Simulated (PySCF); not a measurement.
# AlO: the SCF solver's settings

Do solver options change the result for AlO, or only the number of cycles?

Program: PySCF 2.14.0. Level of theory: each script names its method and basis. These are calculated values, not measurements.

4 further runs of the same task are left out: 4 that didn't finish.

## 1. The system as given

AlO: 2 atoms, charge 0, spin multiplicity 2.

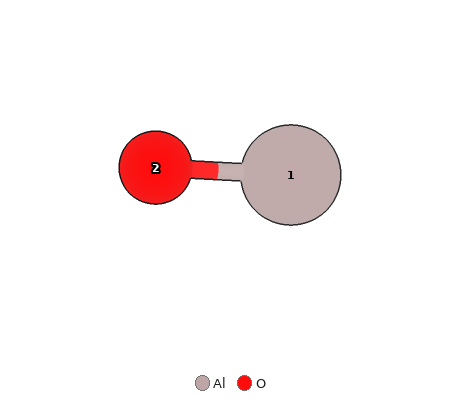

The starting geometry (aluminium light grey, oxygen red); atoms are numbered from 1 in the order of the file.

## 2. The run that the others are compared with

input.py reads:

```python
from pyscf import gto, scf
from pyscf.hessian import thermo

mol = gto.M(
    atom='Al 0 0 0; O 0 0 1.454',
    basis='6-31g',
    charge=0,
    spin=1,
    verbose=4,
)
mf = scf.UHF(mol)
mf = mf.newton()
mf.kernel()
hess = mf.Hessian().kernel()
print('wavenumber (cm^-1) =', thermo.harmonic_analysis(mol, hess)['freq_wavenumber'].round(1))
mf.dip_moment()
print('orbital energies (hartree):', [e[max(0, n-3):n+3].round(4) for e, n in zip(mf.mo_energy, mol.nelec)])
```

The run is started by

```bash
$ OMP_NUM_THREADS=1 python input.py
```

Its log is not repeated here.

Base result: E(SCF) = -316.631285 Eh, 13 macro-iterations, ⟨S²⟩ = 0.782, μ = 1.70 D, wavenumbers 1557 cm⁻¹.

The bond length is a typed value, not an optimised one, so the wavenumber is not that of the minimum.

## 3. Damping 0.95

Variant 1 changes damping: none → 0.95.

input.py: that of step 2 with these lines changed.

```diff
@@ -11,2 +11,4 @@
 mf = scf.UHF(mol)
+mf.damp = 0.95
+mf.diis_start_cycle = 8
 mf = mf.newton()
```

The run is started by

```bash
$ OMP_NUM_THREADS=1 python input.py
```

The log of the run:

```text
PySCF version 2.14.0

[INPUT] verbose = 4
[INPUT] num. atoms = 2
[INPUT] num. electrons = 21
[INPUT] charge = 0
[INPUT] spin (= nelec alpha-beta = 2S) = 1
[INPUT] symmetry False subgroup None
[INPUT] Mole.unit = angstrom
[INPUT] Symbol           X                Y                Z      unit          X                Y                Z       unit  Magmom
[INPUT]  1 Al     0.000000000000   0.000000000000   0.000000000000 AA    0.000000000000   0.000000000000   0.000000000000 Bohr   0.0
[INPUT]  2 O      0.000000000000   0.000000000000   1.454000000000 AA    0.000000000000   0.000000000000   2.747661785118 Bohr   0.0

nuclear repulsion = 37.8503644674553
number of shells = 12
number of NR pGTOs = 68
number of NR cGTOs = 22
basis = 6-31g
ecp = {}

******** <class 'pyscf.soscf.newton_ah.SecondOrderUHF'> ********
method = SecondOrderUHF
initial guess = minao
damping factor = 0.95
level_shift factor = 0
DIIS = <class 'pyscf.scf.diis.CDIIS'>
diis_start_cycle = 8
diis_space = 8
diis_damp = 0
SCF conv_tol = 1e-09
SCF conv_tol_grad = None
SCF max_cycles = 50
direct_scf = True
direct_scf_tol = 1e-13
number electrons alpha = 11  beta = 10
******** <class 'pyscf.scf.uhf.UHF'> Newton solver flags ********
SCF tol = 1e-09
conv_tol_grad = None
max. SCF cycles = 50
direct_scf = True
direct_scf_tol = 1e-13
max_cycle_inner = 12
max_stepsize = 0.05
ah_start_tol = 1e+09
ah_level_shift = 0
ah_conv_tol = 1e-12
ah_lindep = 1e-14
ah_start_cycle = 1
ah_max_cycle = 40
ah_grad_trust_region = 2.5
kf_interval = 4
kf_trust_region = 5
canonicalization = True
Set conv_tol_grad to 3.16228e-05
[... the frontier-level lines of each cycle are left out ...]

Initial guess E= -316.433738048396  |g|= 0.587153
macro= 0  E= -316.618758135418  delta_E= -0.18502  |g|= 0.158889  3 KF 18 JK
macro= 1  E= -316.627434219706  delta_E= -0.00867608  |g|= 0.00238338  4 KF 14 JK
macro= 2  E= -316.627386513813  delta_E= 4.77059e-05  |g|= 0.00136551  2 KF 10 JK
macro= 3  E= -316.62739004472  delta_E= -3.53091e-06  |g|= 0.000703135  1 KF 6 JK
macro= 4  E= -316.627379606534  delta_E= 1.04382e-05  |g|= 0.000911359  2 KF 7 JK
macro= 5  E= -316.627380489236  delta_E= -8.82701e-07  |g|= 0.000318499  1 KF 6 JK
macro= 6  E= -316.62737534004  delta_E= 5.1492e-06  |g|= 0.000513993  2 KF 7 JK
macro= 7  E= -316.627376207495  delta_E= -8.67455e-07  |g|= 0.000245947  1 KF 6 JK
macro= 8  E= -316.627505391213  delta_E= -0.000129184  |g|= 0.00053558  1 KF 5 JK
macro= 9  E= -316.624923091606  delta_E= 0.0025823  |g|= 0.0205831  3 KF 17 JK
macro= 10  E= -316.631266350365  delta_E= -0.00634326  |g|= 0.0107849  3 KF 9 JK
macro= 11  E= -316.631285298472  delta_E= -1.89481e-05  |g|= 0.000107777  2 KF 10 JK
macro= 12  E= -316.63128529848  delta_E= -8.18545e-12  |g|= 6.72347e-06  1 KF 2 JK
Canonicalize SCF orbitals
macro X = 13  E=-316.63128529848  |g|= 6.72347e-06  total 27 KF 131 JK
converged SCF energy = -316.63128529848  <S^2> = 0.78235055  2S+1 = 2.0320931
wavenumber (cm^-1) = [1556.9]
Dipole moment(X, Y, Z, Debye): -0.00000, -0.00000, -1.69561
orbital energies (hartree): [array([-0.5543, -0.5543, -0.3451,  0.0613,  0.0613,  0.1374]), array([-0.502 , -0.502 , -0.3517,  0.0206,  0.0709,  0.0709])]
```

Run time: 2.9 s. Hardware: 1 thread of Intel Xeon Platinum 8375C at 2.90GHz, shared host.

Outcome: E(SCF) = -316.631285 Eh (no change), 13 macro-iterations, ⟨S²⟩ = 0.782, μ = 1.70 D, wavenumbers 1557 cm⁻¹.

## 4. Level shift 0.5 hartree

Variant 2 changes level shift: none → 0.5 hartree.

input.py: that of step 2 with these lines changed.

```diff
@@ -11,2 +11,3 @@
 mf = scf.UHF(mol)
+mf.level_shift = 0.5
 mf = mf.newton()
```

The run is started by

```bash
$ OMP_NUM_THREADS=1 python input.py
```

The log of the run:

```text
PySCF version 2.14.0

[INPUT] verbose = 4
[INPUT] num. atoms = 2
[INPUT] num. electrons = 21
[INPUT] charge = 0
[INPUT] spin (= nelec alpha-beta = 2S) = 1
[INPUT] symmetry False subgroup None
[INPUT] Mole.unit = angstrom
[INPUT] Symbol           X                Y                Z      unit          X                Y                Z       unit  Magmom
[INPUT]  1 Al     0.000000000000   0.000000000000   0.000000000000 AA    0.000000000000   0.000000000000   0.000000000000 Bohr   0.0
[INPUT]  2 O      0.000000000000   0.000000000000   1.454000000000 AA    0.000000000000   0.000000000000   2.747661785118 Bohr   0.0

nuclear repulsion = 37.8503644674553
number of shells = 12
number of NR pGTOs = 68
number of NR cGTOs = 22
basis = 6-31g
ecp = {}

******** <class 'pyscf.soscf.newton_ah.SecondOrderUHF'> ********
method = SecondOrderUHF
initial guess = minao
damping factor = 0
level_shift factor = 0.5
DIIS = <class 'pyscf.scf.diis.CDIIS'>
diis_start_cycle = 1
diis_space = 8
diis_damp = 0
SCF conv_tol = 1e-09
SCF conv_tol_grad = None
SCF max_cycles = 50
direct_scf = True
direct_scf_tol = 1e-13
number electrons alpha = 11  beta = 10
******** <class 'pyscf.scf.uhf.UHF'> Newton solver flags ********
SCF tol = 1e-09
conv_tol_grad = None
max. SCF cycles = 50
direct_scf = True
direct_scf_tol = 1e-13
max_cycle_inner = 12
max_stepsize = 0.05
ah_start_tol = 1e+09
ah_level_shift = 0
ah_conv_tol = 1e-12
ah_lindep = 1e-14
ah_start_cycle = 1
ah_max_cycle = 40
ah_grad_trust_region = 2.5
kf_interval = 4
kf_trust_region = 5
canonicalization = True
Set conv_tol_grad to 3.16228e-05
[... the frontier-level lines of each cycle are left out ...]

Initial guess E= -316.433738048396  |g|= 0.587153
macro= 0  E= -316.618758135418  delta_E= -0.18502  |g|= 0.158889  3 KF 18 JK
macro= 1  E= -316.627434219706  delta_E= -0.00867608  |g|= 0.00238338  4 KF 14 JK
macro= 2  E= -316.627386513813  delta_E= 4.77059e-05  |g|= 0.00136551  2 KF 10 JK
macro= 3  E= -316.62739004472  delta_E= -3.53091e-06  |g|= 0.000703135  1 KF 6 JK
macro= 4  E= -316.627379606534  delta_E= 1.04382e-05  |g|= 0.000911359  2 KF 7 JK
macro= 5  E= -316.627380489236  delta_E= -8.82701e-07  |g|= 0.000318499  1 KF 6 JK
macro= 6  E= -316.62737534004  delta_E= 5.1492e-06  |g|= 0.000513993  2 KF 7 JK
macro= 7  E= -316.627376207495  delta_E= -8.67455e-07  |g|= 0.000245947  1 KF 6 JK
macro= 8  E= -316.627505391213  delta_E= -0.000129184  |g|= 0.00053558  1 KF 5 JK
macro= 9  E= -316.624923091606  delta_E= 0.0025823  |g|= 0.0205831  3 KF 17 JK
macro= 10  E= -316.631266350365  delta_E= -0.00634326  |g|= 0.0107849  3 KF 9 JK
macro= 11  E= -316.631285298472  delta_E= -1.89481e-05  |g|= 0.000107777  2 KF 10 JK
macro= 12  E= -316.63128529848  delta_E= -8.18545e-12  |g|= 6.72347e-06  1 KF 2 JK
Canonicalize SCF orbitals
macro X = 13  E=-316.63128529848  |g|= 6.72347e-06  total 27 KF 131 JK
converged SCF energy = -316.63128529848  <S^2> = 0.78235055  2S+1 = 2.0320931
wavenumber (cm^-1) = [1556.9]
Dipole moment(X, Y, Z, Debye): -0.00000, -0.00000, -1.69561
orbital energies (hartree): [array([-0.5543, -0.5543, -0.3451,  0.0613,  0.0613,  0.1374]), array([-0.502 , -0.502 , -0.3517,  0.0206,  0.0709,  0.0709])]
```

Wall time 3 s (1 thread of Intel Xeon Platinum 8375C at 2.90GHz, shared host).

Result: E(SCF) = -316.631285 Eh (no change), 13 macro-iterations, ⟨S²⟩ = 0.782, μ = 1.70 D, wavenumbers 1557 cm⁻¹.

## 5. Cycle limit 200

Variant 3 changes cycle limit: 50 → 200.

input.py: that of step 2 with these lines changed.

```diff
@@ -11,2 +11,3 @@
 mf = scf.UHF(mol)
+mf.max_cycle = 200
 mf = mf.newton()
```

The run is started by

```bash
$ OMP_NUM_THREADS=1 python input.py
```

The log of the run:

```text
PySCF version 2.14.0

[INPUT] verbose = 4
[INPUT] num. atoms = 2
[INPUT] num. electrons = 21
[INPUT] charge = 0
[INPUT] spin (= nelec alpha-beta = 2S) = 1
[INPUT] symmetry False subgroup None
[INPUT] Mole.unit = angstrom
[INPUT] Symbol           X                Y                Z      unit          X                Y                Z       unit  Magmom
[INPUT]  1 Al     0.000000000000   0.000000000000   0.000000000000 AA    0.000000000000   0.000000000000   0.000000000000 Bohr   0.0
[INPUT]  2 O      0.000000000000   0.000000000000   1.454000000000 AA    0.000000000000   0.000000000000   2.747661785118 Bohr   0.0

nuclear repulsion = 37.8503644674553
number of shells = 12
number of NR pGTOs = 68
number of NR cGTOs = 22
basis = 6-31g
ecp = {}

******** <class 'pyscf.soscf.newton_ah.SecondOrderUHF'> ********
method = SecondOrderUHF
initial guess = minao
damping factor = 0
level_shift factor = 0
DIIS = <class 'pyscf.scf.diis.CDIIS'>
diis_start_cycle = 1
diis_space = 8
diis_damp = 0
SCF conv_tol = 1e-09
SCF conv_tol_grad = None
SCF max_cycles = 200
direct_scf = True
direct_scf_tol = 1e-13
number electrons alpha = 11  beta = 10
******** <class 'pyscf.scf.uhf.UHF'> Newton solver flags ********
SCF tol = 1e-09
conv_tol_grad = None
max. SCF cycles = 200
direct_scf = True
direct_scf_tol = 1e-13
max_cycle_inner = 12
max_stepsize = 0.05
ah_start_tol = 1e+09
ah_level_shift = 0
ah_conv_tol = 1e-12
ah_lindep = 1e-14
ah_start_cycle = 1
ah_max_cycle = 40
ah_grad_trust_region = 2.5
kf_interval = 4
kf_trust_region = 5
canonicalization = True
Set conv_tol_grad to 3.16228e-05
[... the frontier-level lines of each cycle are left out ...]

Initial guess E= -316.433738048396  |g|= 0.587153
macro= 0  E= -316.618758135418  delta_E= -0.18502  |g|= 0.158889  3 KF 18 JK
macro= 1  E= -316.627434219706  delta_E= -0.00867608  |g|= 0.00238338  4 KF 14 JK
macro= 2  E= -316.627386513813  delta_E= 4.77059e-05  |g|= 0.00136551  2 KF 10 JK
macro= 3  E= -316.62739004472  delta_E= -3.53091e-06  |g|= 0.000703135  1 KF 6 JK
macro= 4  E= -316.627379606534  delta_E= 1.04382e-05  |g|= 0.000911359  2 KF 7 JK
macro= 5  E= -316.627380489236  delta_E= -8.82701e-07  |g|= 0.000318499  1 KF 6 JK
macro= 6  E= -316.62737534004  delta_E= 5.1492e-06  |g|= 0.000513993  2 KF 7 JK
macro= 7  E= -316.627376207495  delta_E= -8.67455e-07  |g|= 0.000245947  1 KF 6 JK
macro= 8  E= -316.627505391213  delta_E= -0.000129184  |g|= 0.00053558  1 KF 5 JK
macro= 9  E= -316.624923091606  delta_E= 0.0025823  |g|= 0.0205831  3 KF 17 JK
macro= 10  E= -316.631266350365  delta_E= -0.00634326  |g|= 0.0107849  3 KF 9 JK
macro= 11  E= -316.631285298472  delta_E= -1.89481e-05  |g|= 0.000107777  2 KF 10 JK
macro= 12  E= -316.63128529848  delta_E= -8.18545e-12  |g|= 6.72347e-06  1 KF 2 JK
Canonicalize SCF orbitals
macro X = 13  E=-316.63128529848  |g|= 6.72347e-06  total 27 KF 131 JK
converged SCF energy = -316.63128529848  <S^2> = 0.78235055  2S+1 = 2.0320931
wavenumber (cm^-1) = [1556.9]
Dipole moment(X, Y, Z, Debye): -0.00000, -0.00000, -1.69561
orbital energies (hartree): [array([-0.5543, -0.5543, -0.3451,  0.0613,  0.0613,  0.1374]), array([-0.502 , -0.502 , -0.3517,  0.0206,  0.0709,  0.0709])]
```

Wall time 2.8 s (1 thread of Intel Xeon Platinum 8375C at 2.90GHz, shared host).

Result: E(SCF) = -316.631285 Eh (no change), 13 macro-iterations, ⟨S²⟩ = 0.782, μ = 1.70 D, wavenumbers 1557 cm⁻¹.

## 6. Level shift 0.3 hartree

Variant 4 changes level shift: none → 0.3 hartree.

input.py: that of step 2 with these lines changed.

```diff
@@ -11,2 +11,3 @@
 mf = scf.UHF(mol)
+mf.level_shift = 0.3
 mf = mf.newton()
```

The run is started by

```bash
$ OMP_NUM_THREADS=1 python input.py
```

The log of the run:

```text
PySCF version 2.14.0

[INPUT] verbose = 4
[INPUT] num. atoms = 2
[INPUT] num. electrons = 21
[INPUT] charge = 0
[INPUT] spin (= nelec alpha-beta = 2S) = 1
[INPUT] symmetry False subgroup None
[INPUT] Mole.unit = angstrom
[INPUT] Symbol           X                Y                Z      unit          X                Y                Z       unit  Magmom
[INPUT]  1 Al     0.000000000000   0.000000000000   0.000000000000 AA    0.000000000000   0.000000000000   0.000000000000 Bohr   0.0
[INPUT]  2 O      0.000000000000   0.000000000000   1.454000000000 AA    0.000000000000   0.000000000000   2.747661785118 Bohr   0.0

nuclear repulsion = 37.8503644674553
number of shells = 12
number of NR pGTOs = 68
number of NR cGTOs = 22
basis = 6-31g
ecp = {}

******** <class 'pyscf.soscf.newton_ah.SecondOrderUHF'> ********
method = SecondOrderUHF
initial guess = minao
damping factor = 0
level_shift factor = 0.3
DIIS = <class 'pyscf.scf.diis.CDIIS'>
diis_start_cycle = 1
diis_space = 8
diis_damp = 0
SCF conv_tol = 1e-09
SCF conv_tol_grad = None
SCF max_cycles = 50
direct_scf = True
direct_scf_tol = 1e-13
number electrons alpha = 11  beta = 10
******** <class 'pyscf.scf.uhf.UHF'> Newton solver flags ********
SCF tol = 1e-09
conv_tol_grad = None
max. SCF cycles = 50
direct_scf = True
direct_scf_tol = 1e-13
max_cycle_inner = 12
max_stepsize = 0.05
ah_start_tol = 1e+09
ah_level_shift = 0
ah_conv_tol = 1e-12
ah_lindep = 1e-14
ah_start_cycle = 1
ah_max_cycle = 40
ah_grad_trust_region = 2.5
kf_interval = 4
kf_trust_region = 5
canonicalization = True
Set conv_tol_grad to 3.16228e-05
[... the frontier-level lines of each cycle are left out ...]

Initial guess E= -316.433738048396  |g|= 0.587153
macro= 0  E= -316.618758135418  delta_E= -0.18502  |g|= 0.158889  3 KF 18 JK
macro= 1  E= -316.627434219706  delta_E= -0.00867608  |g|= 0.00238338  4 KF 14 JK
macro= 2  E= -316.627386513813  delta_E= 4.77059e-05  |g|= 0.00136551  2 KF 10 JK
macro= 3  E= -316.62739004472  delta_E= -3.53091e-06  |g|= 0.000703135  1 KF 6 JK
macro= 4  E= -316.627379606534  delta_E= 1.04382e-05  |g|= 0.000911359  2 KF 7 JK
macro= 5  E= -316.627380489236  delta_E= -8.82701e-07  |g|= 0.000318499  1 KF 6 JK
macro= 6  E= -316.62737534004  delta_E= 5.1492e-06  |g|= 0.000513993  2 KF 7 JK
macro= 7  E= -316.627376207495  delta_E= -8.67455e-07  |g|= 0.000245947  1 KF 6 JK
macro= 8  E= -316.627505391213  delta_E= -0.000129184  |g|= 0.00053558  1 KF 5 JK
macro= 9  E= -316.624923091606  delta_E= 0.0025823  |g|= 0.0205831  3 KF 17 JK
macro= 10  E= -316.631266350365  delta_E= -0.00634326  |g|= 0.0107849  3 KF 9 JK
macro= 11  E= -316.631285298472  delta_E= -1.89481e-05  |g|= 0.000107777  2 KF 10 JK
macro= 12  E= -316.63128529848  delta_E= -8.18545e-12  |g|= 6.72347e-06  1 KF 2 JK
Canonicalize SCF orbitals
macro X = 13  E=-316.63128529848  |g|= 6.72347e-06  total 27 KF 131 JK
converged SCF energy = -316.63128529848  <S^2> = 0.78235055  2S+1 = 2.0320931
wavenumber (cm^-1) = [1556.9]
Dipole moment(X, Y, Z, Debye): -0.00000, -0.00000, -1.69561
orbital energies (hartree): [array([-0.5543, -0.5543, -0.3451,  0.0613,  0.0613,  0.1374]), array([-0.502 , -0.502 , -0.3517,  0.0206,  0.0709,  0.0709])]
```

Wall time 2.7 s (1 thread of Intel Xeon Platinum 8375C at 2.90GHz, shared host).

Outcome: E(SCF) = -316.631285 Eh (no change), 13 macro-iterations, ⟨S²⟩ = 0.782, μ = 1.70 D, wavenumbers 1557 cm⁻¹.

## 7. Comparison

```
                    run  E(SCF) (hartree)  from base (eV)    cycles  gap, α spin (eV)  SCF dipole (D)           after the SCF
                   base       -316.631285               0  13 macro             11.06            1.70  highest mode 1557 cm⁻¹
           damping 0.95       -316.631285          0.0000  13 macro             11.06            1.70  highest mode 1557 cm⁻¹
level shift 0.5 hartree       -316.631285          0.0000  13 macro             11.06            1.70  highest mode 1557 cm⁻¹
        cycle limit 200       -316.631285          0.0000  13 macro             11.06            1.70  highest mode 1557 cm⁻¹
level shift 0.3 hartree       -316.631285          0.0000  13 macro             11.06            1.70  highest mode 1557 cm⁻¹
```

Wall time on 1 thread of Intel Xeon Platinum 8375C at 2.90GHz, shared host, start-up included: base 2.9 s; damping 0.95 2.9 s; level shift 0.5 hartree 3 s; cycle limit 200 2.8 s; level shift 0.3 hartree 2.7 s.

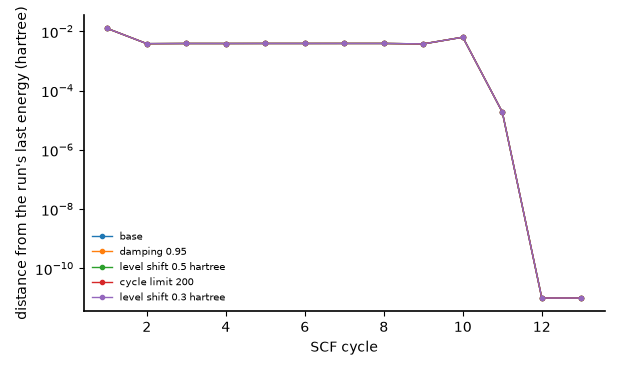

How each run approaches its own final energy.

In words: The SCF energy stays the same, to the digits that matter, with damping 0.95 or level shift 0.5 hartree or cycle limit 200 or level shift 0.3 hartree. The cycles with damping 0.95 or level shift 0.5 hartree or level shift 0.3 hartree repeat those of the base digit for digit, so the setting never acted.
